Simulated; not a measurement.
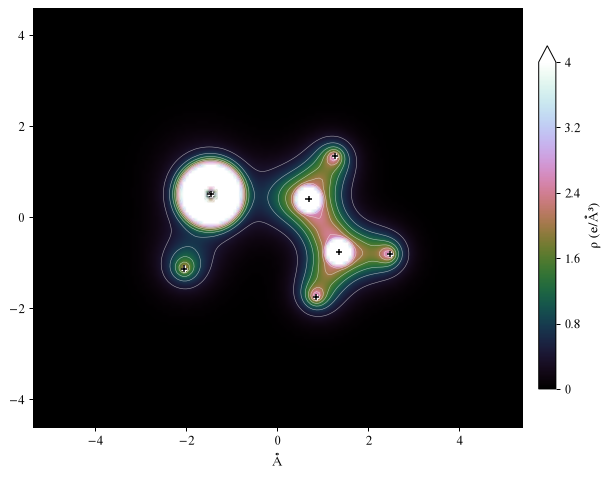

The electron density on a plane through atoms (crosses mark nuclei in the plane).

These are results of an electronic-structure code, RKS PBE0-D4/def2-TZVP, not measurements.

Candidates:
A. C3H9Cl3InP
B. C6H10Si
C. C3H8Sn

### Which system is this?

Candidate C: C3H8Sn on the plane of atoms Sn1, C8 and C9, which holds Sn, H and C. C–C (1.35 Å): ρ at the midpoint is about 2.3 e/Å³. C–Sn (2.16 Å): ρ is about 0.7 e/Å³ halfway.

Time and hardware: 3 timed runs behind this (PBE0-D4/def2-TZVP single point) took 8.1 to 42 s of wall time each, on 4 threads of Intel Xeon at 2.5 GHz. Shared hosts; development build.
